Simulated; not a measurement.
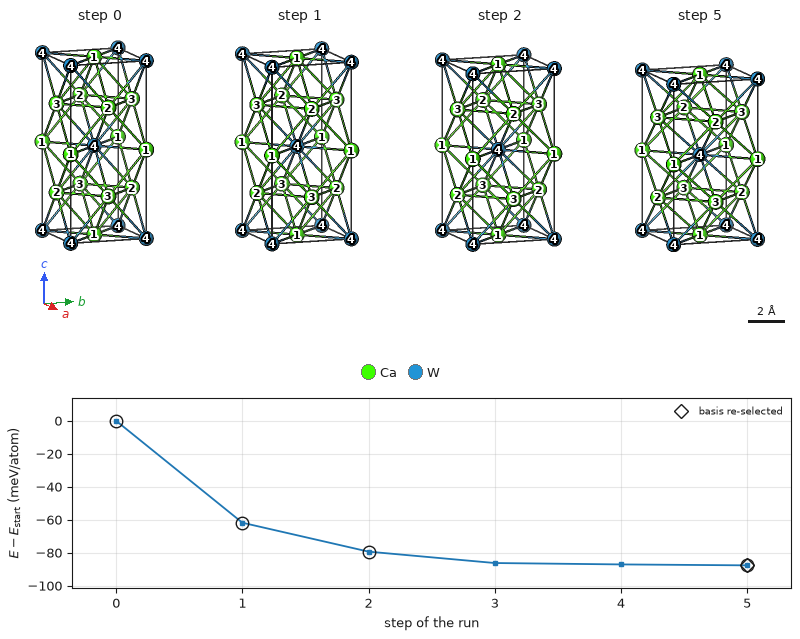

Frames of a relaxation of solid Ca3W (built on the TiAl3 (D0_22)_139 type) (coarse preliminary run), marked on the history of the run. The picture is a ball-and-stick view of the conventional cell (2 times the calculation's cell), seen slightly off an axis. Lengths and directions refer to the drawn axes.

Case: TiAl3 (D0_22) type (I4/mmm, No. 139).

Level of theory: DFT PBE, scalar-relativistic, plane waves, PAW.

The input:
```yaml
crystal:
  lattice:
    - [-2.244888819, 2.244888819, 5.0145568425]
    - [2.244888819, -2.244888819, 5.0145568425]
    - [2.244888819, 2.244888819, -5.0145568425]
  atoms:
    - { symbol: Ca, position: [0.5, 0.5, 0.0] }
    - { symbol: Ca, position: [0.25, 0.75, 0.5] }
    - { symbol: Ca, position: [0.75, 0.25, 0.5] }
    - { symbol: W, position: [0.0, 0.0, 0.0] }
basis:
  ecutwfc: 420
kpoints:
  mp_grid: { grid: [6, 6, 6] }
hamiltonian:
  xc: pbe
scf:
  occupations: { method: gaussian, width: 0.1 }
  lower_state_search: "off"
output:
  forces: true
  stress: true
  eigenvalues: true
relax:
  adjacent_minimum: "off"
  f_tol: 0.04
  max_steps: 70
  cell: { stress_tol: 0.4 }
```

Run as
```bash
dft run input.yaml --threads 1 --pin off --max-ram 2560MiB --backend cpu --events-out ev --progress --plain --runs-dir out
```

Describe the path.

Answer. No atom moves by more than 0.005 Å relative to the cell. The volume changes by +10.9 %, with a = b 4.490 → 4.977 Å (+10.9 %), c 10.029 → 9.050 Å (−9.8 %). Among the contacts that change: Ca1–W4 3.175 → 3.519 Å, Ca2–Ca3 3.175 → 3.519 Å. The space group stays I4/mmm (No. 139). After 4 accepted moves (5 points after the start) the energy has fallen by 87.6 meV per atom. All forces vanish by symmetry, so only the cell relaxes. Pressure: 4.62 GPa at the start and 0.04 GPa at the end. At 1 point the geometry stayed and the basis and grid were re-selected for the new cell (energy shift of 0.6 meV per atom at most each time). Cost: 32 s on 1 thread of Intel(R) Xeon(R) Platinum 8259CL CPU @ 2.50GHz (Skylake/Cascade Lake) (shared host), peak memory 0.48 GiB. From step 0 to 1: volume +9.3 %, energy −61.7 meV per atom. From step 1 to 2: volume +1.9 %, energy −17.5 meV per atom. From step 2 to 5: volume −0.5 %, energy −8.3 meV per atom.
